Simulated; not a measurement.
Run report: C3H9OSi, single-point calculation

- system: C3H9OSi, multiplicity 2
- method: PBE/def2-SVP, UKS

The geometry was optimised with B3LYP/def2-SVP.

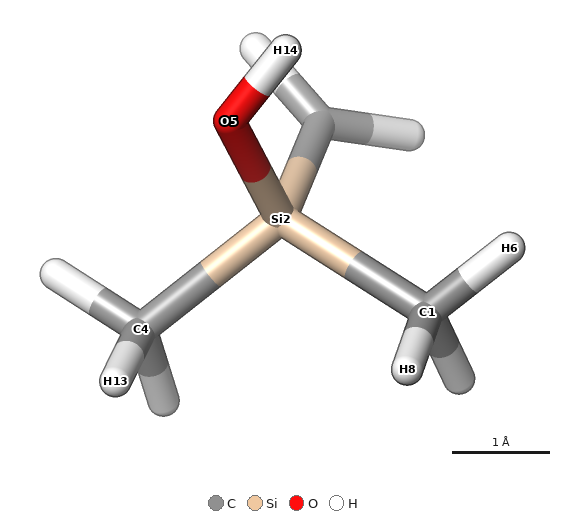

**Figure 1.** The structure (stick view, seen at a tilt; atoms are numbered from 1 in the order of the input). Bond lengths as drawn: C–H 1.10 Å, C–Si 1.86 to 1.89 Å, H–O 0.96 Å and O–Si 1.69 Å.

Input file:
```yaml
crystal:
  periodic: [false, false, false]
  atoms:
    - {symbol: C, position_ang: [-1.874568, 0.088868, 0.016388]}
    - {symbol: Si, position_ang: [-0.003358, 0.210525, -0.178456]}
    - {symbol: C, position_ang: [0.775113, 0.388018, 1.504928]}
    - {symbol: C, position_ang: [0.676590, -1.280177, -1.096226]}
    - {symbol: O, position_ang: [0.422294, 1.520799, -1.148967]}
    - {symbol: H, position_ang: [-2.292588, 0.979676, 0.514648]}
    - {symbol: H, position_ang: [-2.152361, -0.790121, 0.622640]}
    - {symbol: H, position_ang: [-2.366547, -0.009228, -0.965176]}
    - {symbol: H, position_ang: [1.835413, 0.640831, 1.635536]}
    - {symbol: H, position_ang: [0.236661, 0.229788, 2.447925]}
    - {symbol: H, position_ang: [0.440207, -2.219576, -0.570618]}
    - {symbol: H, position_ang: [1.771633, -1.211720, -1.197288]}
    - {symbol: H, position_ang: [0.246860, -1.336630, -2.110195]}
    - {symbol: H, position_ang: [0.239861, 2.395567, -0.786439]}
basis:
  gaussian: {orbitals: def2-SVP}
magnetization: {spin_polarized: true, initial_magnetization: 1}
hamiltonian: {xc: {name: PBE}}
```

Machine: 8 threads of Arm Neoverse V1, 24 GiB of memory available, shared host.

Command:
```bash
dft run molecule.yaml --threads 8 --pin off --max-ram 17400MiB --events-out events.jsonl --progress --plain --runs-dir runs
```

Log:
```
Functional definition: PBE
  name "PBE"
  parameter kappa = 0.804
  parameter beta = 0.06672455060314922
  exchange = pbe_x(kappa = kappa, mu = beta*pi^2/3)
  correlation = pbe_c(beta = beta)
1335 factors; their error is unknown
mean field evaluation 1: about -13147.2015 eV, gradient 6.3e1 eV
mean field evaluation 2: about -13120.9272 eV, gradient 9.6e1 eV
mean field evaluation 4: about -13165.2664 eV, gradient 4.9e0 eV
mean field evaluation 8: about -13165.3765 eV, gradient 1.1e-1 eV
mean field evaluation 16: about -13165.3117 eV, gradient 1.7e-4 eV
mean field -13165.31165617 eV, -483.8162795955 hartree, gradient 6.7e-5 eV, S^2 0.753123; 0 other end points of the search recorded, 0 dependent functions left out
reference -13165.31169381 eV, -483.8162809789 hartree; 25, 24 occupied and 94, 95 virtual orbitals, 1335 factors
Total energy: -13165.31169381 eV, -483.8162809789 hartree
```

Results in brief:

| quantity | value |
| --- | --- |
| outcome | converged |
| total energy | −483.816281 hartree |
| basis functions | 119 |
| ⟨S²⟩ | 0.753 |
| SCF solution under orbital rotations | stable |
| wall time | 1 s (CPU time 6.8 s) |
| peak memory | 0.2 GiB |
